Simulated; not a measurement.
**Phonons of Al2Pt (Fm-3m) against volume**

Wanted: mode Grüneisen parameters of Al2Pt (Fm-3m).

Program: an electronic-structure code. Level of theory: DFT PBEsol, scalar-relativistic, plane waves, PAW; PAW set soft_1. Results are calculated unless marked as measured.

The database entry behind the starting cell differs from later determinations by our own check (0.1 to 0.3 % short, probably kX units), so it need not match the best structure at ambient conditions.

## (1) The structure

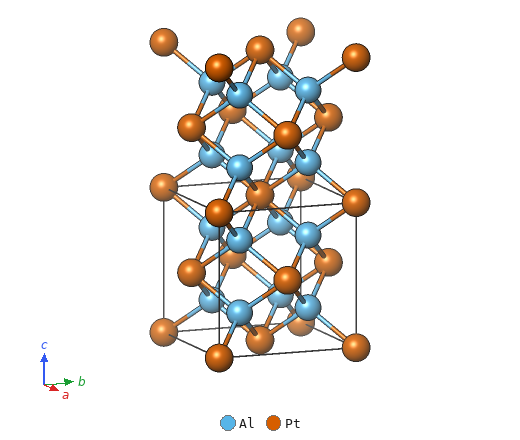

Start, viewed slightly off an axis; aluminium blue, platinum orange. 1×1×2 cells are drawn. This picture shows the conventional cell, with its axes. Some periodic images of atoms are drawn too.

## (2) Phonons on a q mesh

The cell comes from relaxations at this level that are not shown. Stability and thermal properties need the whole zone. Linear response on a 4×4×4 q mesh gives force constants as far as a supercell of that size would.

input.yaml

```yaml
crystal:
  lattice:
    - [0.0, 2.9478597694, 2.9478597694]
    - [2.9478597694, 0.0, 2.9478597694]
    - [2.9478597694, 2.9478597694, 0.0]
  atoms:
    - { symbol: Al, position: [0.25, 0.25, 0.25] }
    - { symbol: Al, position: [0.75, 0.75, 0.75] }
    - { symbol: Pt, position: [0.0, 0.0, 0.0] }
kpoints:
  mp_grid: { grid: [12, 12, 12] }
hamiltonian:
  xc: pbesol
  pseudopotentials: { kind: paw, paw: { folder: soft_1 }, xc_functional: pbe }
scf:
  occupations: { method: methfessel_paxton, width: 0.2 }
output:
  eigenvalues: true
phonons:
  method: dfpt
  qmesh: [4, 4, 4]
  temperatures: { t_max: 1000, t_step: 50 }
  qpath:
    path:
      - [[0.0, 0.0, 0.0], [0.5, 0.0, 0.5], [0.625, 0.25, 0.625]]
      - [[0.375, 0.375, 0.75], [0.0, 0.0, 0.0], [0.5, 0.5, 0.5], [0.5, 0.25, 0.75], [0.5, 0.0, 0.5]]
    npoints: 10
```

Launch:

```sh
dft run input.yaml --threads 4 --pin off --max-ram 10240MiB --backend cpu --events-out ev --progress --plain --runs-dir out
```

Numbers of over 12 decimals in the logs are rounded to 6 here.

Output:

```text
Warning: phonons: the dynamical matrix that this run interpolates holds no multipole term above the dipole-dipole one, and a site of this crystal is no centre of inversion, so its interpolated transverse optical and acoustic branches and sound speeds can stay off near Gamma, and the density of states and the thermodynamics with them. What a run solves at a wave vector of phonons.qpoints, Gamma apart, where the deck admits one, is free of this, and under fd what a larger phonons.supercell samples
Engine: dft, aarch64-unknown-linux-gnu
Pseudopotentials: kind: paw
Pseudopotential: Al, paw, valence charge 3, recommended cutoff 420 eV (normal), soft_1/Al.paw
Pseudopotential: Pt, paw, valence charge 18, recommended cutoff 420 eV (normal), soft_1/Pt.paw
Functional definition: PBEsol
  exchange = pbesol_x
  correlation = pbesol_c
Crystal: 3 atoms, lattice volume = 51.233 Å³
Basis set: ecut = 420 eV, 965 PW (Γ), exchange–correlation on 60×60×60 points (8 copies of the dense FFT grid, shifted against one another)
Bands: 16, of which v1, the nominal top of the filled ones, is band 12 counted from 1 (11 counted from 0)
Symmetry: 48 space group operations
k-points: 72 of 1728
Non-local potential: Al, projectors of the file, l = 0: 2, l = 1: 2, l = 2: 1
Non-local potential: Pt, projectors of the file, l = 0: 3, l = 1: 2, l = 2: 2, l = 3: 1
PAW form: soft (Blöchl's): semilocal exchange-correlation on the pseudo side does not see the compensation charge
PAW frozen core: Al, regenerated for the run's functional, and the local potential with it (the file was generated under x = pbe(κ = 0.804, μ = 0.219515), c = pbe(β = 0.066725))
PAW frozen core: Pt, regenerated for the run's functional, and the local potential with it (the file was generated under x = pbe(κ = 0.804, μ = 0.219515), c = pbe(β = 0.066725))
PAW one-centre angular grid: Al, 110 points (default); XC on 64 Gauss nodes
PAW one-centre angular grid: Pt, 590 points (default); XC on 64 Gauss nodes
Initial density: superposition of atomic densities (chi_scale 0.1, normalization cell, long waves kept (reshape's long-wave potential 0.00 eV rms))
Initial wavefunctions: pseudopotential atomic-orbital guess
Functional: x = pbesol(κ = 0.804, μ = 0.123457), c = pbesol(β = 0.046)
SCF iter   1: F=—  HF=-13438.301941 eV  |F-HF|=—  |Δ(HF+E_count)|=         —  Δρ=9.40e-2  dr2=5.48e0  ethr=3.10e-3  ⟨swp⟩=5.2  Hψ=5682  notcnv=0
preconditioner: auto → Kerker (q_TF=auto, 2.404 Å⁻¹)  [metal: Δε(μ)=0.019 eV  Ē_g=7.931 eV  σ=0.200 eV  W_gap=0.08  n_scr=14 (ndim 8)  ℏωp=20.8 eV  f_vac=0.000  D(μ)=1.56/eV (n_scr^D=14)]
SCF iter   2: F=—  HF=-13437.093695 eV  |F-HF|=—  |Δ(HF+E_count)|=    1.21e0  S|Δr|=    0.00e0  Δρ=2.34e-2  dr2=1.60e-1  ethr=3.10e-3  ⟨swp⟩=2.0  Hψ=2791  notcnv=0  defer=17
SCF iter   3: F=—  HF=-13437.094259 eV  |F-HF|=—  |Δ(HF+E_count)|=   5.64e-4  S|Δr|=    0.00e0  Δρ=1.36e-2  dr2=6.87e-2  ethr=6.68e-4  ⟨swp⟩=1.0  Hψ=1662  notcnv=0  defer=17
SCF iter   4: F=—  HF=-13437.085261 eV  |F-HF|=—  |Δ(HF+E_count)|=   9.00e-3  S|Δr|=    0.00e0  Δρ=5.48e-3  dr2=1.12e-2  ethr=2.86e-4  ⟨swp⟩=1.0  Hψ=1132  notcnv=0  defer=17
SCF iter   5: F=—  HF=-13437.083828 eV  |F-HF|=—  |Δ(HF+E_count)|=   1.43e-3  S|Δr|=    0.00e0  Δρ=1.07e-3  dr2=5.24e-4  ethr=4.67e-5  ⟨swp⟩=1.0  Hψ=1132  notcnv=0  defer=17
SCF iter   6: F=—  HF=-13437.083853 eV  |F-HF|=—  |Δ(HF+E_count)|=   2.52e-5  S|Δr|=    0.00e0  Δρ=1.53e-4  dr2=2.29e-5  ethr=2.18e-6  ⟨swp⟩=1.2  Hψ=1267  notcnv=0  defer=17
SCF iter   7: F=—  HF=-13437.083855 eV  |F-HF|=—  |Δ(HF+E_count)|=   2.33e-6  S|Δr|=    0.00e0  Δρ=1.97e-5  dr2=2.32e-7  ethr=9.53e-8  ⟨swp⟩=2.5  Hψ=1689  notcnv=0  defer=17
SCF iter   8: F=—  HF=-13437.083860 eV  |F-HF|=—  |Δ(HF+E_count)|=   4.87e-6  S|Δr|=    0.00e0  Δρ=3.61e-6  dr2=8.37e-9  ethr=9.66e-10  ⟨swp⟩=2.4  Hψ=1942  notcnv=0  defer=17
SCF iter   9: F=—  HF=-13437.083860 eV  |F-HF|=—  |Δ(HF+E_count)|=  9.59e-10  S|Δr|=    0.00e0  Δρ=6.81e-7  dr2=2.57e-10  ethr=3.49e-11  ⟨swp⟩=2.4  Hψ=1666  notcnv=0  defer=17
SCF iter  10: F=-13437.083860 eV  HF=-13437.083860 eV  |F-HF|=7.28e-12  |Δ(HF+E_count)|=  1.00e-10  S|Δr|=    0.00e0  Δρ=1.20e-7  dr2=6.33e-12  ethr=1.00e-12  ⟨swp⟩=5.2  Hψ=5834  notcnv=0
SCF 1 converged in 10 iterations: F = -13437.083860 eV  dr2 = 6.33e-12
  greatest PAW one-centre occupation: 1.000 electrons in one spin orbital (limit 2), on the Pt atom at site 2 (counted from 0), in its partial waves of l = 0
Initial density: read from a saved state, or passed on in memory by an earlier SCF of this step, an earlier step, the calling program or the single point that the run made first
iter 1 solved again at ethr=6.52e-8 eV; its pass at ethr=3.10e-3 eV (dr2=1.57e-5 eV) is discarded
SCF iter   1: F=—  HF=-13437.083855 eV  |F-HF|=—  |Δ(HF+E_count)|=         —  Δρ=3.45e-7  dr2=8.42e-11  ethr=6.52e-8  ⟨swp⟩=3.2  Hψ=8941  notcnv=0
eigensolver tolerance schedule: the retry pair's looser diagonalisation over-reported the residual by 186024.38 of it (diagonalisation noise at an unbounded share of the residual, at the tolerance the schedule requests for it); recorded, not acted on — ethr = c·dr2/N_el stays at c = 1.0e-1
preconditioner: auto → Kerker (q_TF=auto, 2.404 Å⁻¹)  [metal: Δε(μ)=0.036 eV  Ē_g=8.365 eV  σ=0.200 eV  W_gap=0.15  n_scr=14 (ndim 8)  ℏωp=20.8 eV  f_vac=0.000  D(μ)=1.23/eV (n_scr^D=8)]
SCF iter   2: F=—  HF=-13437.083860 eV  |F-HF|=—  |Δ(HF+E_count)|=   5.46e-6  S|Δr|=    0.00e0  Δρ=1.98e-7  dr2=2.65e-11  ethr=1.00e-12  ⟨swp⟩=3.8  Hψ=2953  notcnv=0
SCF iter   3: F=-13437.083860 eV  HF=-13437.083860 eV  |F-HF|=1.82e-12  |Δ(HF+E_count)|=  1.82e-12  S|Δr|=    0.00e0  Δρ=1.10e-7  dr2=7.05e-12  ethr=1.00e-12  ⟨swp⟩=3.7  Hψ=3377  notcnv=0
SCF 2 converged in 3 iterations: F = -13437.083860 eV  dr2 = 7.05e-12
phonons: the bands overlap, so this run is a metal and interpolates without the dipole-dipole term. If the crystal is really an insulator or semiconductor, its LO-TO splitting is missing
NSCF: frozen V_eff on 72 k-points
NSCF: frozen V_eff on 163 k-points
DFPT response loops at q = (0, 0, 0) (fractional): preconditioner auto → Kerker (q_TF=auto, 2.404 Å⁻¹) (partly filled bands, converged f_vac=0.000); β = 1.00, the filter's whole step (`scf.mixing.beta` (0.50) is not read by the response loops under this deck's `scf.mixing.preconditioner`; to damp them name `kerker` or `kerker_dos`, under which they read `scf.mixing.beta`, and type it under 1.00, their step now; both keys bind the ground state too); Broyden in place of MSR1
NSCF: frozen V_eff on 1872 k-points
DFPT response loops at q = (0, 0, 0.25) (fractional): mixed as the last ones told, above
NSCF: frozen V_eff on 952 k-points
DFPT response loops at q = (0, 0, -0.5) (fractional): mixed as the last ones told, above
NSCF: frozen V_eff on 1020 k-points
DFPT response loops at q = (0, 0.25, 0.25) (fractional): mixed as the last ones told, above
NSCF: frozen V_eff on 3456 k-points
DFPT response loops at q = (0, 0.25, -0.5) (fractional): mixed as the last ones told, above
NSCF: frozen V_eff on 1872 k-points
DFPT response loops at q = (0, 0.25, -0.25) (fractional): mixed as the last ones told, above
NSCF: frozen V_eff on 560 k-points
DFPT response loops at q = (0, -0.5, -0.5) (fractional): mixed as the last ones told, above
NSCF: frozen V_eff on 1020 k-points
DFPT response loops at q = (0.25, -0.5, -0.25) (fractional): mixed as the last ones told, above
SCF converged after 10 iterations
Stability not checked: this state was not tested for a lower state beside it, because cold or Methfessel-Paxton smearing, or corrected tetrahedra, fill the levels in a way that the test cannot read (fill_not_monotonic; see scf.lower_state_search)
Free energy (F): -13437.083860 eV
Harris-Foulkes:  -13437.083860 eV  (|F-HF|=7.28e-12)
Internal energy: -13437.083618 eV  (E = F + TS)
E sigma→0 (E₀):  -13437.083800 eV
Entropy (-TS):   -0.000242 eV (-0.081 meV/atom)
Fermi energy:    11.401970 eV
--- Per-component energies (eV) ---
  E_band       = -312.324286
  E_kinetic    = 644.839042
  E_local      = -2658.325716  (includes V_loc(G=0)·N_el)
  E_nonlocal   = 226.088695
  E_hartree    = 1068.084655
  E_xc         = -307.694833
  E_vxc        = -332.108529  (∫ρ·V_xc dr)
  E_paw        = -10260.053274  (= ΣΔE_a)
  E_vpaw       = -328.988348  (= ΣTr[D̂ρ^β])
  E_aug_tail   = 0.001135  (compensation charges beyond the density's cutoff)
  E_ewald      = -2150.348632
  E_core_change = 0.325309  (= ΣΔE_core)
  E_smearing   = -0.000242  (= −TS)
  E_closure    = 0.000000  (closes the sum)
  Σ components = -13437.083860   (vs F -13437.083860, Δ=0.00e0)
--- Band table (eV; the first three rows and the last of 72) ---
  k-point 0: bands = [... 8 lower, 7.6456, 7.6456, 14.4240, 15.1778, 15.1778, 15.1778, 16.8440, 16.8440]
  k-point 1: bands = [... 8 lower, 7.6338, 7.6338, 13.8804, 14.6337, 14.9103, 14.9103, 17.1478, 17.1478]
  k-point 2: bands = [... 8 lower, 7.6142, 7.6142, 12.1464, 14.3324, 14.3324, 14.8954, 17.1225, 17.1797]
  k-point 71: bands = [... 8 lower, 7.5599, 8.0889, 8.5809, 8.5809, 10.4857, 16.6207, 16.6207, 17.5028]
--- Phonons (Γ-DFPT): 2 representative perturbations + reference (Σ response iterations 6) ---
  ASR residual: 1.527e-4 → 0.000e0 eV/Å²; symmetrization residual: 3.104e-6 eV/Å²
  ASR residual per site (eV/Å²): 4.51e-5 4.51e-5 1.53e-4
  Γ frequencies (cm⁻¹): 0.00 0.00 0.00 238.34 238.34 238.34 294.43 294.43 294.43
--- Phonons (arbitrary-q DFPT): 8 irreducible q on the 4×4×4 mesh ---
  q = [0.0000, 0.0000, 0.0000] (star 1, of the zone-centre solve; hermiticity 7.03e-7, symmetrization 3.53e-13): -0.00 -0.00 0.00 238.34 238.34 238.34 294.43 294.43 294.43
  q = [0.0000, 0.0000, 0.2500] (star 8, 2 solved perturbations on 936 of 1728 k-point pairs; hermiticity 4.24e-7, symmetrization 3.54e-13): 47.67 47.67 99.24 246.68 246.68 248.37 287.31 287.31 287.33
  q = [0.0000, 0.0000, -0.5000] (star 4, 2 solved perturbations on 476 of 1728 k-point pairs; hermiticity 3.90e-7, symmetrization 3.35e-13): 69.91 69.91 136.81 268.13 268.13 271.03 271.16 271.16 276.75
  q = [0.0000, 0.2500, 0.2500] (star 6, 4 solved perturbations in 1608 linear systems a pass and spin channel, the states on 510 of 1728 k-point pairs; hermiticity 7.55e-7, symmetrization 4.27e-13): 65.69 65.69 102.61 235.03 235.03 250.96 274.01 305.10 305.10
  q = [0.0000, 0.2500, -0.5000] (star 24, 4 solved perturbations in 5328 linear systems a pass and spin channel, the states on 1728 of 1728 k-point pairs; hermiticity 5.54e-7, symmetrization 2.16e-13): 83.28 86.43 126.71 224.62 242.96 244.57 295.07 296.60 309.70
  q = [0.0000, 0.2500, -0.2500] (star 12, 4 solved perturbations in 2892 linear systems a pass and spin channel, the states on 936 of 1728 k-point pairs; hermiticity 4.39e-7, symmetrization 2.35e-13): 65.66 86.32 118.08 227.23 261.69 267.21 269.51 283.64 311.48
  q = [0.0000, -0.5000, -0.5000] (star 3, 4 solved perturbations in 886 linear systems a pass and spin channel, the states on 280 of 1728 k-point pairs; hermiticity 6.95e-7, symmetrization 1.61e-13): 104.72 104.72 136.92 208.22 232.21 232.21 307.99 307.99 324.10
  q = [0.2500, -0.5000, -0.2500] (star 6, 4 solved perturbations in 1544 linear systems a pass and spin channel, the states on 510 of 1728 k-point pairs; hermiticity 5.54e-7, symmetrization 1.83e-13): 76.68 114.84 114.84 208.98 230.01 273.87 273.87 306.86 329.35
  sum rule: each row above includes the acoustic sum rule's correction from the zone centre's row sums; it moved no ω² by more than (0.67 cm⁻¹)²
  mesh force constants: q→R imaginary residual 2.95e-18; ASR residual 1.527e-4 → 0.000e0 eV/Å²; symmetrization residual 1.243e-14 eV/Å²
  interpolated dispersion: 62 rows × 9 modes
  density of states and harmonic sums: on the 20×20×20 q-mesh, interpolated from the force constants of a 4×4×4 supercell (no non-analytic term)
  largest difference from the sums on the solved wave vectors: F 1.47e-2 eV, S 1.87e-5 and C_V 4.01e-6 eV/K
  zero-point energy: 0.116871 eV/cell   skipped modes (ω ≤ 0): 3   left out of the sums: 4.17e-5 of the cell's modes: C_V's classical limit lies that fraction below 3 k_B per atom; for a crystal, a wire or a layer, F and S can be off by more, and a phonons.interpolated_qmesh denser along its periods is the remedy for the sampling
```

Elapsed: 4.6 min, on 4 threads of Arm Neoverse V2, shared host; peak memory 3 GiB; 18 min of CPU time.

Numbers from this step:

```yaml
volume_per_atom: 17.08 Å³
gap_on_the_k_mesh: 0 eV
sum_rule_residual_before_enforcement: 1.53e-4 eV/Å²
lowest_frequency_on_the_path: 0 cm⁻¹
point_group: m-3m
highest_frequency_on_the_path_or_at_a_solved_wavevector: 329.4 cm⁻¹
mean_frequency: 209.5 cm⁻¹
debye_temperature_second_moment: 423 K
logarithmic_mean_frequency: 183.1 cm⁻¹
highest_optical_mode_at_the_zone_centre_no_lo_to_term: 294.4 cm⁻¹
lowest_optical_zone_centre_mode: 238.3 cm⁻¹
lowest_mode_on_the_q_mesh_acoustic_modes_at_gamma_apart: 47.67 cm⁻¹
zero_point_energy_per_atom: 38.96 meV
heat_capacity_at_300_k: 22.66 J/(mol atoms K)
vibrational_entropy_at_300_k: 29.38 J/(mol atoms K)
edges_of_the_widest_gap_between_branches_on_path_and_mesh: 136.9, 207.7 cm⁻¹
```

Frequencies (cm⁻¹) solved at each irreducible wavevector; negative means imaginary. Frequencies by wavevector, by row:

```csv
q in reciprocal lattice units,star,mode 1,mode 2,mode 3,mode 4,mode 5,mode 6,mode 7,mode 8,mode 9
0 0 0,1,0,0,0,238.3,238.3,238.3,294.4,294.4,294.4
0 0 0.25,8,47.7,47.7,99.2,246.7,246.7,248.4,287.3,287.3,287.3
0 0 -0.5,4,69.9,69.9,136.8,268.1,268.1,271,271.2,271.2,276.8
0 0.25 0.25,6,65.7,65.7,102.6,235,235,251,274,305.1,305.1
0 0.25 -0.5,24,83.3,86.4,126.7,224.6,243,244.6,295.1,296.6,309.7
0 0.25 -0.25,12,65.7,86.3,118.1,227.2,261.7,267.2,269.5,283.6,311.5
0 -0.5 -0.5,3,104.7,104.7,136.9,208.2,232.2,232.2,308,308,324.1
0.25 -0.5 -0.25,6,76.7,114.8,114.8,209,230,273.9,273.9,306.9,329.4
```

Symmetry leaves 8 wavevectors to solve. The lowest mode among them, the acoustic zeros apart, lies at q = (0, 0, 0.25) and is real, 47.7 cm⁻¹.

## (3) Relaxing at another volume, volume ratio 0.97

The volume is scaled by 0.97 and held; symmetry leaves nothing to relax, so this is a single point. The modes can then be followed against volume.

input.yaml, the sections that differ from step 2:

```yaml
crystal:
  lattice:
    - [0.0, 2.9180813721, 2.9180813721]
    - [2.9180813721, 0.0, 2.9180813721]
    - [2.9180813721, 2.9180813721, 0.0]
  atoms:
    - { symbol: Al, position: [0.25, 0.25, 0.25] }
    - { symbol: Al, position: [0.75, 0.75, 0.75] }
    - { symbol: Pt, position: [0.0, 0.0, 0.0] }
output:
  forces: true
  stress: true
  eigenvalues: true
# kpoints, hamiltonian, scf: as in step 2
# phonons: removed
```

Output:

```text
[...]
Crystal: 3 atoms, lattice volume = 49.696 Å³
Basis set: ecut = 420 eV, 941 PW (Γ), exchange–correlation on 60×60×60 points (8 copies of the dense FFT grid, shifted against one another)
Bands: 16, of which v1, the nominal top of the filled ones, is band 12 counted from 1 (11 counted from 0)
Symmetry: 48 space group operations
[...]
k-points: 72 of 1728
[...]
--- Band table (eV; the first three rows and the last of 72) ---
  k-point 0: bands = [... 8 lower, 7.9872, 7.9872, 15.1329, 15.6737, 15.6737, 15.6737, 17.4920, 17.4920]
  k-point 1: bands = [... 8 lower, 7.9749, 7.9749, 14.4195, 15.3050, 15.4226, 15.4226, 17.7748, 17.7748]
  k-point 2: bands = [... 8 lower, 7.9547, 7.9547, 12.6411, 14.8541, 14.8541, 15.5772, 17.6961, 17.7618]
  k-point 71: bands = [... 8 lower, 7.9147, 8.4610, 8.9891, 8.9891, 10.9412, 17.2297, 17.2297, 18.0304]
[key lines of the parts left out:]
SCF converged after 8 iterations
Free energy (F): -13437.062679 eV
Fermi energy:    11.877415 eV
P = ⅓ Tr σ = 4.5334 GPa (45.334 kbar)
```

Wall time 0.86 s (4 threads); peak memory 0.36 GiB.

This step gave:

| Quantity | Value |
| --- | --- |
| pressure | 4.533 GPa |
| volume per atom | 16.57 Å³ |

The run ends at a pressure of 4.53 GPa.

## (4) Phonons at the other volume, volume ratio 0.97

The phonons are repeated at this volume on the same k and q meshes.

input.yaml, as its differences from that of step 3:

```diff
@@ -17,4 +17,11 @@
 output:
-  forces: true
-  stress: true
   eigenvalues: true
+phonons:
+  method: dfpt
+  qmesh: [4, 4, 4]
+  temperatures: { t_max: 1000, t_step: 50 }
+  qpath:
+    path:
+      - [[0.0, 0.0, 0.0], [0.5, 0.0, 0.5], [0.625, 0.25, 0.625]]
+      - [[0.375, 0.375, 0.75], [0.0, 0.0, 0.0], [0.5, 0.5, 0.5], [0.5, 0.25, 0.75], [0.5, 0.0, 0.5]]
+    npoints: 10
```

Output:

```text
[...]
Crystal: 3 atoms, lattice volume = 49.696 Å³
Basis set: ecut = 420 eV, 941 PW (Γ), exchange–correlation on 60×60×60 points (8 copies of the dense FFT grid, shifted against one another)
Bands: 16, of which v1, the nominal top of the filled ones, is band 12 counted from 1 (11 counted from 0)
Symmetry: 48 space group operations
k-points: 72 of 1728
[...]
SCF iter   1: F=—  HF=-13438.289530 eV  |F-HF|=—  |Δ(HF+E_count)|=         —  Δρ=9.54e-2  dr2=5.40e0  ethr=3.10e-3  ⟨swp⟩=5.2  Hψ=5707  notcnv=0
[...]
SCF iter  10: F=-13437.062679 eV  HF=-13437.062679 eV  |F-HF|=9.09e-12  |Δ(HF+E_count)|=  7.28e-12  S|Δr|=    0.00e0  Δρ=9.05e-8  dr2=2.51e-12  ethr=1.00e-12  ⟨swp⟩=5.6  Hψ=5874  notcnv=0
SCF 1 converged in 10 iterations: F = -13437.062679 eV  dr2 = 2.51e-12
[...]
SCF iter   3: F=-13437.062679 eV  HF=-13437.062679 eV  |F-HF|=5.46e-12  |Δ(HF+E_count)|=  1.82e-12  S|Δr|=    0.00e0  Δρ=1.04e-7  dr2=5.43e-12  ethr=1.00e-12  ⟨swp⟩=3.4  Hψ=2948  notcnv=0
SCF 2 converged in 3 iterations: F = -13437.062679 eV  dr2 = 5.43e-12
[...]
NSCF: frozen V_eff on 72 k-points
[...]
SCF converged after 10 iterations
[...]
Free energy (F): -13437.062679 eV
[...]
Internal energy: -13437.062405 eV  (E = F + TS)
E sigma→0 (E₀):  -13437.062610 eV
Entropy (-TS):   -0.000274 eV (-0.091 meV/atom)
Fermi energy:    11.877430 eV
[...]
--- Band table (eV; the first three rows and the last of 72) ---
  k-point 0: bands = [... 8 lower, 7.9873, 7.9873, 15.1329, 15.6737, 15.6737, 15.6737, 17.4920, 17.4920]
  k-point 1: bands = [... 8 lower, 7.9749, 7.9749, 14.4195, 15.3050, 15.4226, 15.4226, 17.7748, 17.7748]
  k-point 2: bands = [... 8 lower, 7.9548, 7.9548, 12.6412, 14.8541, 14.8541, 15.5772, 17.6961, 17.7618]
  k-point 71: bands = [... 8 lower, 7.9148, 8.4610, 8.9892, 8.9892, 10.9412, 17.2297, 17.2297, 18.0304]
[...]
ASR residual: 7.318e-5 → 0.000e0 eV/Å²; symmetrization residual: 2.839e-6 eV/Å²
  ASR residual per site (eV/Å²): 3.60e-5 3.60e-5 7.32e-5
  Γ frequencies (cm⁻¹): 0.00 0.00 0.00 254.57 254.57 254.57 311.69 311.69 311.69
--- Phonons (arbitrary-q DFPT): 8 irreducible q on the 4×4×4 mesh ---
[...]
interpolated dispersion: 62 rows × 9 modes
[...]
```

Run time: 4.4 min. Hardware: 4 threads; peak memory 2.9 GiB; 17 min of CPU time.

Numbers from this step:

- sum-rule residual before enforcement: 7.32e-5 eV/Å²
- highest frequency on the path or at a solved wavevector: 346.8 cm⁻¹
- mean frequency: 221.2 cm⁻¹
- Debye temperature (second moment): 448 K
- logarithmic mean frequency: 191.8 cm⁻¹
- highest optical mode at the zone centre (no LO-TO term): 311.7 cm⁻¹
- lowest optical zone-centre mode: 254.6 cm⁻¹
- lowest mode on the q mesh (acoustic modes at Γ apart): 47.74 cm⁻¹
- zero-point energy per atom: 41.13 meV
- heat capacity at 300 K: 22.41 J/(mol atoms K)
- vibrational entropy at 300 K: 28.35 J/(mol atoms K)
- edges of the widest gap between branches, on path and mesh: 144.4, 221.1 cm⁻¹

Frequencies (cm⁻¹) solved at each irreducible wavevector; negative means imaginary. Frequencies by wavevector, by row:

```csv
q in reciprocal lattice units,star,mode 1,mode 2,mode 3,mode 4,mode 5,mode 6,mode 7,mode 8,mode 9
0 0 0,1,0,0,0,254.6,254.6,254.6,311.7,311.7,311.7
0 0 0.25,8,47.7,47.7,103.4,263.1,263.1,263.6,304.5,304.5,304.9
0 0 -0.5,4,70.7,70.7,142.1,285.5,285.5,287,287,287.6,293
0 0.25 0.25,6,66.1,66.1,108.1,250,250,266.6,291,323.2,323.2
0 0.25 -0.5,24,84.6,87.8,131.9,239,257.6,259.6,313.2,314.8,327.1
0 0.25 -0.25,12,66.3,87.6,122.7,241.4,278.8,282.7,287.2,299.7,329.7
0 -0.5 -0.5,3,107.1,107.1,144.4,221.4,245.9,245.9,326.6,326.6,342.1
0.25 -0.5 -0.25,6,76.9,118.8,118.8,222.6,243.2,290.3,290.3,326.1,346.8
```

The highest optical mode at the zone centre (no LO-TO term) is 311.7 cm⁻¹, +17.3 cm⁻¹ against the base run.

(Continued in part 2 of 2.)

[Logs are printed without paths, hosts, clocks, repeated set-up lines and the standing remarks that a program may print on its own settings, such as how far it seeks lower states.]

[Hosts, paths, dates, database ids (printed as entryN), source tags and the programs' standing remarks are cut or masked in the printed files.]
